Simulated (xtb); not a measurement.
**Run report: C$_{4}$H$_{10}$Sn, geometry relaxation (part 1 of 4)**

System: C$_{4}$H$_{10}$Sn.
Method: GFN2-xTB (xtb 6.7.1 later snapshot).

The geometry comes from this level: PBE0-D4/def2-TZVP.

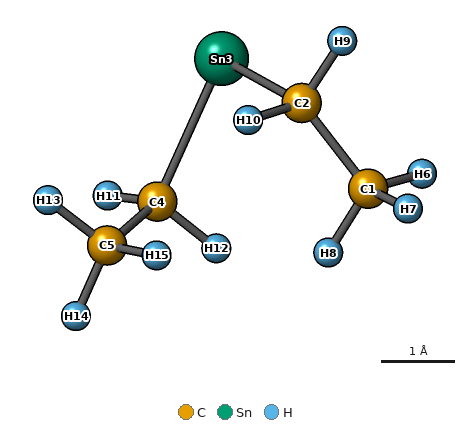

Figure 1. The input geometry (ball-and-stick view, seen at a tilt; atoms are numbered from 1 in the order of the input). Sticks mark near contacts. Bond lengths as drawn: C–C 1.52 Å, C–H 1.09 to 1.10 Å and C–Sn 2.20 to 2.21 Å.

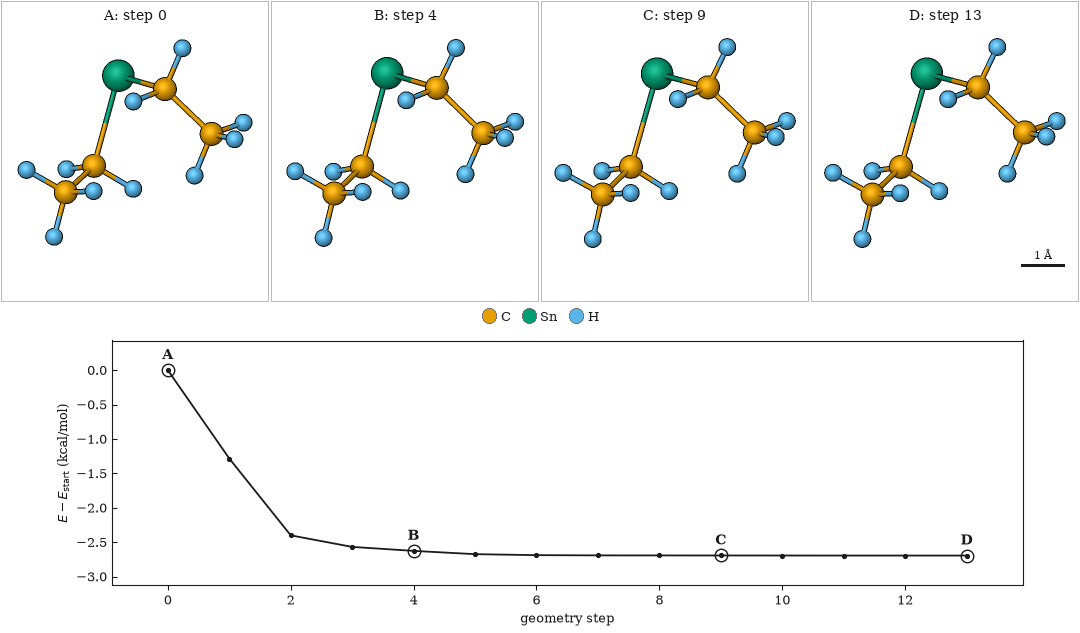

Figure 2. Frames of the relaxation (ball-and-stick view, seen at a tilt) above the curves, on which the letters mark them (steps are counted from 0).

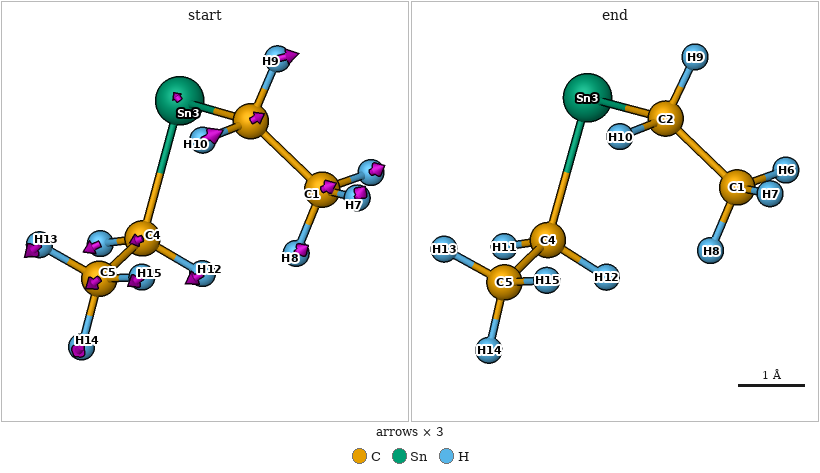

Figure 3. Before (left) and after (right) the relaxation, at one scale (ball-and-stick view, seen at a tilt). The pink arrows give the displacements, magnified 3 times. H10 moves most after the best rigid fit: 0.14 Å. Largest moves by element: H 0.14 Å, C 0.10 Å, Sn 0.06 Å. Among the contacts that change: C2–Sn3 2.205 → 2.285 Å, Sn3–C4 2.206 → 2.285 Å, C1–H6 1.095 → 1.089 Å, C1–H7 1.095 → 1.090 Å. Among the angles that change: C1–C2–Sn3 113.5° → 115.9°, C1–C2–H9 110.8° → 108.4°. The energy falls by 2.69 kcal/mol in 13 geometry steps. (Atoms are counted from 1 in the order of the input.)

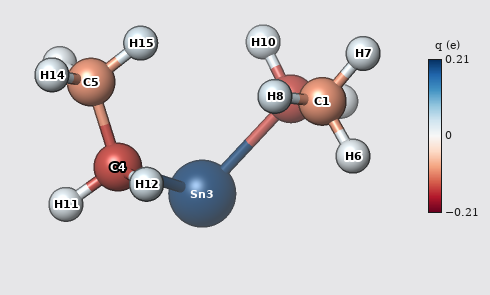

Figure 4. Mulliken charges, as the colour of each atom (ball-and-stick view, seen at a tilt; atoms are numbered from 1 in the order of the input). By element: C −0.14 to −0.09, Sn +0.20 and H +0.02 to +0.03 e.

The input and output of the run follow.

Input file (mol.xyz):
```
15

C     -0.53310     0.48260     1.81630
C      0.92000     0.48250     1.35560
Sn     1.50500    -1.36000     0.29500
C     -0.09140    -1.21150    -1.21960
C     -0.17750     0.13500    -1.92730
H     -0.74660    -0.34890     2.49600
H     -0.79400     1.40030     2.35430
H     -1.22590     0.39460     0.97530
H      1.59620     0.61900     2.20360
H      1.10520     1.32050     0.67220
H      0.05050    -2.02170    -1.93990
H     -1.03150    -1.42890    -0.69560
H      0.74960     0.37840    -2.45610
H     -0.97860     0.15620    -2.67400
H     -0.36980     0.95120    -1.22630
```

Command:
```bash
xtb mol.xyz --opt vtight --gfn2 > run.log 2> xtb.err
```

The program's output:
```
* xtb version 6.7.1
   ID    Z sym.   atoms
    1    6 C      1, 2, 4, 5
    2   50 Sn     3
    3    1 H      6-15

           -------------------------------------------------
          |                Calculation Setup                |
           -------------------------------------------------

          program call               : xtb mol.xyz --opt vtight --gfn2
          coordinate file            : mol.xyz
          omp threads                :                     1

           -------------------------------------------------
          |                 G F N 2 - x T B                 |
           -------------------------------------------------

      * Hamiltonian:
        H0-scaling (s, p, d)           1.850000    2.230000    2.230000
        zeta-weighting                 0.500000
      * Dispersion:
        s8                             2.700000
        a1                             0.520000
        a2                             5.000000
        s9                             5.000000
      * Repulsion:
        kExp                           1.500000    1.000000
        rExp                           1.000000
      * Coulomb:
        alpha                          2.000000
        third order                    shell-resolved
        anisotropic                    true
        a3                             3.000000
        a5                             4.000000
        cn-shift                       1.200000
        cn-exp                         4.000000
        max-rad                        5.000000

          ...................................................
          :                      SETUP                      :
          :.................................................:
          :  # basis functions                  36          :
          :  # atomic orbitals                  35          :
          :  # shells                           21          :
          :  # electrons                        30          :
          :  max. iterations                   250          :
          :  Hamiltonian                  GFN2-xTB          :
          :  restarted?                      false          :
          :  GBSA solvation                  false          :
          :  PC potential                    false          :
          :  electronic temp.          300.0000000     K    :
          :  accuracy                    1.0000000          :
          :  -> integral cutoff          0.2500000E+02      :
          :  -> integral neglect         0.1000000E-07      :
          :  -> SCF convergence          0.1000000E-05 Eh   :
          :  -> wf. convergence          0.1000000E-03 e    :
          :  Broyden damping             0.4000000          :
          :  net charge                          0          :
          :  unpaired electrons                  0          :
          ...................................................

 iter      E             dE          RMSdq      gap      omega  full diag
   1    -15.6772237 -0.156772E+02  0.137E+01    1.27       0.0  T
   2    -15.6472911  0.299325E-01  0.709E+00    3.96       1.0  T
   3    -15.8790487 -0.231758E+00  0.706E+00    1.78       1.0  T
   4    -15.9049490 -0.259003E-01  0.363E+00    1.98       1.0  T
   5    -15.9240041 -0.190551E-01  0.826E-01    2.26       1.0  T
   6    -15.9246012 -0.597172E-03  0.435E-01    2.29       1.0  T
   7    -15.9247362 -0.134925E-03  0.118E-01    2.31       1.0  T
   8    -15.9247703 -0.341427E-04  0.238E-02    2.33       1.1  T
   9    -15.9247708 -0.488696E-06  0.182E-02    2.33       1.4  T
  10    -15.9247717 -0.950014E-06  0.512E-03    2.33       5.0  T
  11    -15.9247718 -0.860545E-07  0.733E-04    2.33      35.2  T
  12    -15.9247718 -0.339680E-09  0.164E-04    2.33     157.1  T

   *** convergence criteria satisfied after 12 iterations ***

         #    Occupation            Energy/Eh            Energy/eV
      -------------------------------------------------------------
         1        2.0000           -0.7918804             -21.5482
       ...           ...                  ...                  ...
         9        2.0000           -0.4672749             -12.7152
        10        2.0000           -0.4468685             -12.1599
        11        2.0000           -0.4457092             -12.1284
        12        2.0000           -0.4261881             -11.5972
        13        2.0000           -0.4220898             -11.4856
        14        2.0000           -0.3717371             -10.1155
        15        2.0000           -0.3565125              -9.7012 (HOMO)
        16                         -0.2710405              -7.3754 (LUMO)
        17                         -0.1553266              -4.2267
        18                         -0.1306000              -3.5538
        19                         -0.0734912              -1.9998
        20                         -0.0466312              -1.2689
       ...                                ...                  ...
        35                          0.4825416              13.1306
      -------------------------------------------------------------
                  HL-Gap            0.0854721 Eh            2.3258 eV
             Fermi-level           -0.3137765 Eh           -8.5383 eV

 SCC (total)                   0 d,  0 h,  0 min,  0.007 sec
 SCC setup                      ...        0 min,  0.000 sec (  1.175%)
 Dispersion                     ...        0 min,  0.000 sec (  0.878%)
 classical contributions        ...        0 min,  0.000 sec (  0.177%)
 integral evaluation            ...        0 min,  0.001 sec ( 12.480%)
 iterations                     ...        0 min,  0.004 sec ( 57.584%)
 molecular gradient             ...        0 min,  0.002 sec ( 26.610%)
 printout                       ...        0 min,  0.000 sec (  0.931%)

         :::::::::::::::::::::::::::::::::::::::::::::::::::::
         ::                     SUMMARY                     ::
         :::::::::::::::::::::::::::::::::::::::::::::::::::::
         :: total energy             -15.727566602378 Eh    ::
         :: gradient norm              0.033508180070 Eh/a0 ::
         :: HOMO-LUMO gap              2.325812924121 eV    ::
         ::.................................................::
         :: SCC energy               -15.924747084922 Eh    ::
         :: -> isotropic ES            0.008337748862 Eh    ::
         :: -> anisotropic ES          0.005896037996 Eh    ::
         :: -> anisotropic XC          0.006956647064 Eh    ::
         :: -> dispersion             -0.009827612559 Eh    ::
         :: repulsion energy           0.197180482545 Eh    ::
         :: add. restraining           0.000000000000 Eh    ::
         :: total charge              -0.000000000000 e     ::
         :::::::::::::::::::::::::::::::::::::::::::::::::::::

      -----------------------------------------------------------
     |                   =====================                   |
     |                        A N C O P T                        |
     |                   =====================                   |
     |               Approximate Normal Coordinate               |
     |                Rational Function Optimizer                |
      -----------------------------------------------------------

          ...................................................
          :                      SETUP                      :
          :.................................................:
          :   optimization level         verytight          :
          :   max. optcycles                   300          :
          :   ANC micro-cycles                  20          :
          :   degrees of freedom                39          :
          :.................................................:
          :   RF solver                   davidson          :
          :   write xtbopt.log                true          :
          :   linear?                        false          :
          :   energy convergence         0.1000000E-06 Eh   :
          :   grad. convergence          0.2000000E-03 Eh/α :
          :   maximum RF displ.          1.0000000          :
          :   Hlow (freq-cutoff)         0.1000000E-01      :
          :   Hmax (freq-cutoff)         5.0000000          :
          :   S6 in model hess.         20.0000000          :
          ...................................................

generating ANC from exact Hessian ...
Using Lindh-Hessian (1995)
 Shifting diagonal of input Hessian by    9.1531234978411875E-003
 Lowest  eigenvalues of input Hessian
    0.000000    0.000000    0.000000    0.000000    0.000000    0.000000
    0.010000    0.010080    0.010572    0.011660    0.012078    0.013425
    0.014166    0.026256    0.026525    0.043919    0.045837    0.047379
 Highest eigenvalues
    1.077137    1.078117    1.115534    1.115765    1.202248    1.204323

........................................................................
.............................. CYCLE    1 ..............................
........................................................................

 iter      E             dE          RMSdq      gap      omega  full diag
   1    -15.9247718 -0.159248E+02  0.108E-04    2.33       0.0  T
   2    -15.9247718  0.405755E-10  0.205E-04    2.33     126.1  T
   3    -15.9247718 -0.894769E-10  0.618E-05    2.33     417.8  T
     SCC iter.                  ...        0 min,  0.001 sec
     gradient                   ...        0 min,  0.002 sec
 * total energy  :   -15.7275666 Eh     change       -0.6232348E-10 Eh
   gradient norm :     0.0335080 Eh/α   predicted     0.0000000E+00 (-100.00%)
   displ. norm   :     0.4067386 α      lambda       -0.1129199E-01
   maximum displ.:     0.3103904 α      in ANC's #10, #14, #26, ...

........................................................................
.............................. CYCLE    2 ..............................
........................................................................

 iter      E             dE          RMSdq      gap      omega  full diag
   1    -15.9240312 -0.159240E+02  0.128E+00    2.40       0.0  T
   2    -15.9239530  0.782369E-04  0.103E+00    2.34       1.0  T
   3    -15.9203631  0.358991E-02  0.109E+00    2.54       1.0  T
   4    -15.9241326 -0.376953E-02  0.910E-02    2.37       1.0  T
   5    -15.9241401 -0.746265E-05  0.394E-02    2.38       1.0  T
   6    -15.9241422 -0.210298E-05  0.518E-03    2.38       5.0  T
   7    -15.9241422 -0.374171E-07  0.156E-03    2.38      16.6  T
   8    -15.9241422 -0.864638E-09  0.972E-04    2.38      26.6  T
   9    -15.9241422 -0.184034E-09  0.653E-04    2.38      39.6  T
     SCC iter.                  ...        0 min,  0.003 sec
     gradient                   ...        0 min,  0.002 sec
 * total energy  :   -15.7296125 Eh     change       -0.2045857E-02 Eh
   gradient norm :     0.0229782 Eh/α   predicted    -0.6580048E-02 ( 221.63%)
   displ. norm   :     0.2918026 α      lambda       -0.4048614E-02
   maximum displ.:     0.1922506 α      in ANC's #6, #3, #14, ...

........................................................................
.............................. CYCLE    3 ..............................
........................................................................

 iter      E             dE          RMSdq      gap      omega  full diag
   1    -15.9281128 -0.159281E+02  0.929E-01    2.29       0.0  T
   2    -15.9281020  0.107337E-04  0.667E-01    2.32       1.0  T
   3    -15.9271059  0.996178E-03  0.593E-01    2.22       1.0  T
   4    -15.9281543 -0.104839E-02  0.503E-02    2.30       1.0  T
   5    -15.9281491  0.520227E-05  0.573E-02    2.29       1.0  T
   6    -15.9281544 -0.536268E-05  0.939E-03    2.30       2.7  T
   7    -15.9281546 -0.208932E-06  0.232E-03    2.30      11.1  T
   8    -15.9281546 -0.425534E-08  0.964E-04    2.30      26.8  T
   9    -15.9281546 -0.395922E-09  0.401E-04    2.30      64.3  T
     SCC iter.                  ...        0 min,  0.003 sec
     gradient                   ...        0 min,  0.002 sec
 * total energy  :   -15.7313918 Eh     change       -0.1779375E-02 Eh
   gradient norm :     0.0055124 Eh/α   predicted    -0.2196674E-02 (  23.45%)
   displ. norm   :     0.1613005 α      lambda       -0.5872163E-03
   maximum displ.:     0.0928973 α      in ANC's #6, #3, #8, ...

........................................................................
.............................. CYCLE    4 ..............................
........................................................................
```

The xtb run behind this (15 atoms in its input) took 0.11 s of wall time on one thread of Arm Neoverse V1. The host was shared with other jobs.
